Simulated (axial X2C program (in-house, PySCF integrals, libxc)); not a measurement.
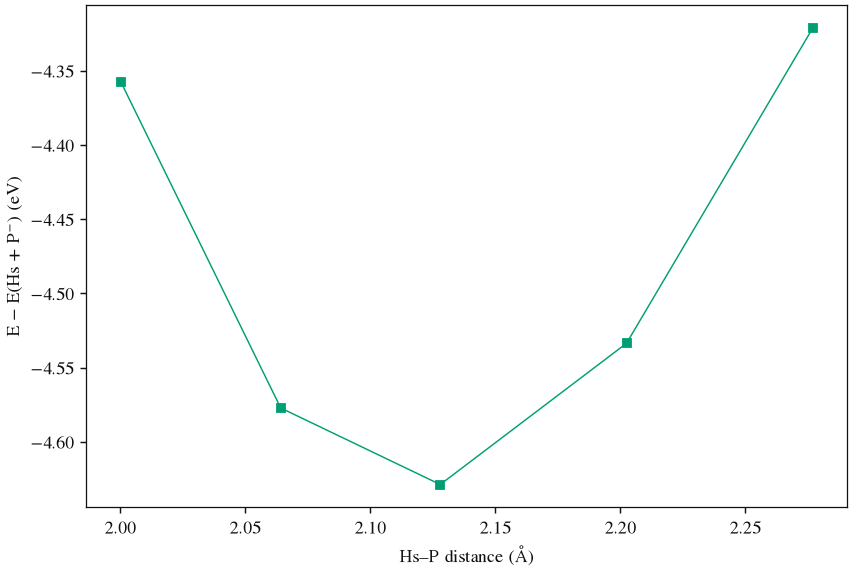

**Figure 1.** Energy at 5 bond lengths, for one set of occupations held fixed; the line joins the points. A polynomial of degree 3 through 5 points gives rₑ = 2.119 Å, ωₑ = 556.7 cm⁻¹ and Bₑ = 0.1351 cm⁻¹. The minimum lies 4.63 eV below Hs + P⁻, each computed as one determinant at the same level.

**Relativistic diatomic calculation for HsP⁻**

System: HsP⁻, single determinant with Ω = 2.
Method: PBE0, two-component X2C with atomic mean-field Coulomb and Gaunt terms, Hs dyall-acv3z, P dyall-av3z (cores contracted) (axial X2C program (in-house, PySCF integrals, libxc)).

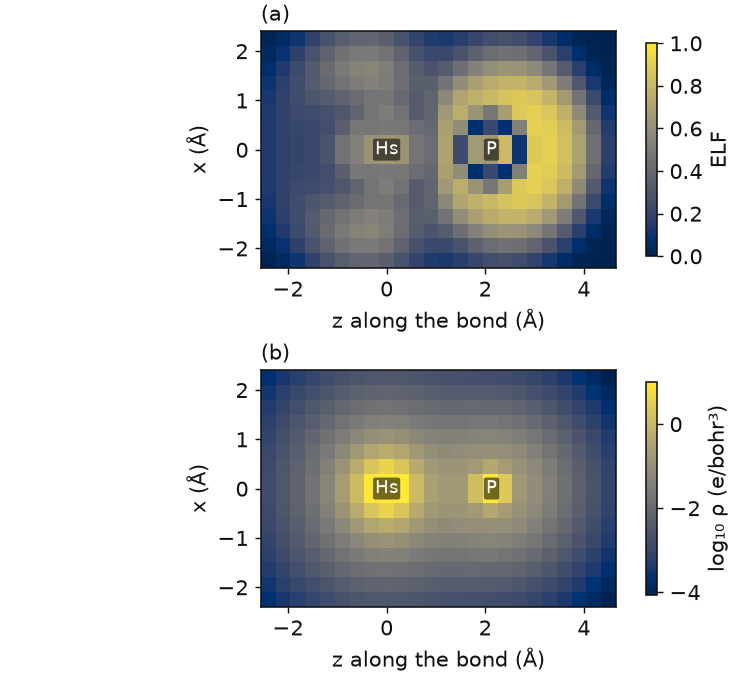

**Figure 2.** (a) electron localisation function; (b) electron density on a logarithmic scale, in a plane that holds the axis, at 2.13 Å, on points 0.3 Å apart (one half computed, the other mirrored); the structure near the nuclei is finer than these points.

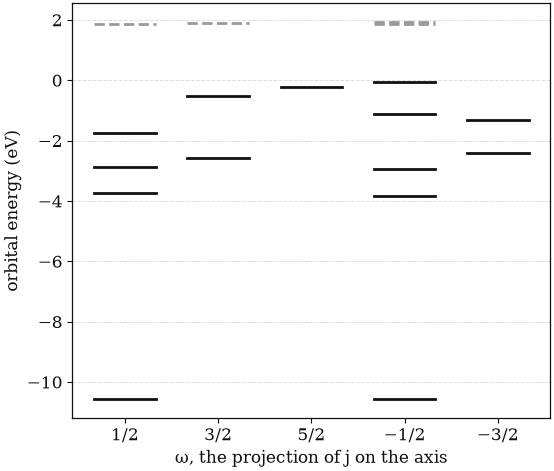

**Figure 3.** Orbital energies near the frontier at 2.13 Å, filled (solid) and empty (dashed). The highest filled spinor (−1/2; 40 % Hs p, 32 % P p) lies at −0.05 eV, the lowest empty one (1/2; 93 % Hs p, 4 % Hs s) at 1.86 eV.

Input and output of the run follow.

The input:
```
{"zs": [108, 15], "q": -1, "bas": ["dyall-acv3z", "dyall-av3z"], "levels": ["PBE0", "HF", "PW91"], "cc": true, "r0": 2.27, "thr": -2.0, "nmax": 90, "npts": 10, "nst": 2, "ntry": 6}
```

The line is the task of a batch: nuclear charges, charge, bases, the levels to run, a first guess of the distance and further settings. This report covers PBE0 with spin-orbit coupling. The log is that of the reference distance 2.128 Å, started from orbitals converged before.

Launched within a batch (the task file carries these settings):
```bash
python <driver script> task.json out
```

The program's output:
```
two-component X2C + atomic mean field  PBE0
basis functions 292  fitting functions 1322  grid points 5081
iter        total energy     max residual
   1     -43118.516729235     3.98e-06
   2     -43118.516729237     1.09e-05
converged
one-electron -58866.63999016  Coulomb 16091.68061135  exact exchange -169.39760569  xc functional -522.38456696  nuclear repulsion 402.85107222  atomic mean-field constant -54.62625000
```

The points of the curve:

```tsv
R (Å)	E (hartree)	dipole (D; origin at the first atom, positive when the second is positive)	highest filled (eV)	lowest empty (eV)
2.000	−43118.506764	−3.77	0.16	1.86
2.064	−43118.514834	−4.15	0.05	1.86
2.128	−43118.516729	−4.53	−0.05	1.86
2.203	−43118.513232	−4.98	−0.16	1.84
2.277	−43118.505424	−5.43	−0.25	1.76
```

Key numbers:

- outcome: converged; a filled level lies above zero
- bond length rₑ: 2.119 Å
- ωₑ: 556.7 cm⁻¹
- energy at the minimum: −43118.51677 hartree
- depth below the fragments: 4.63 eV
- hardware: 1 thread of Arm Neoverse V1, 24 GiB of memory available, shared host
- wall time: 13 s

Remarks:

The highest filled level (PBE0, up to 0.16 eV) lies above zero. That is common for anions, where the functional's self-interaction leaves the outer electrons unbound; only the finite basis holds them, so such levels depend on it. Limits: 5 of the 10 points asked for were kept.
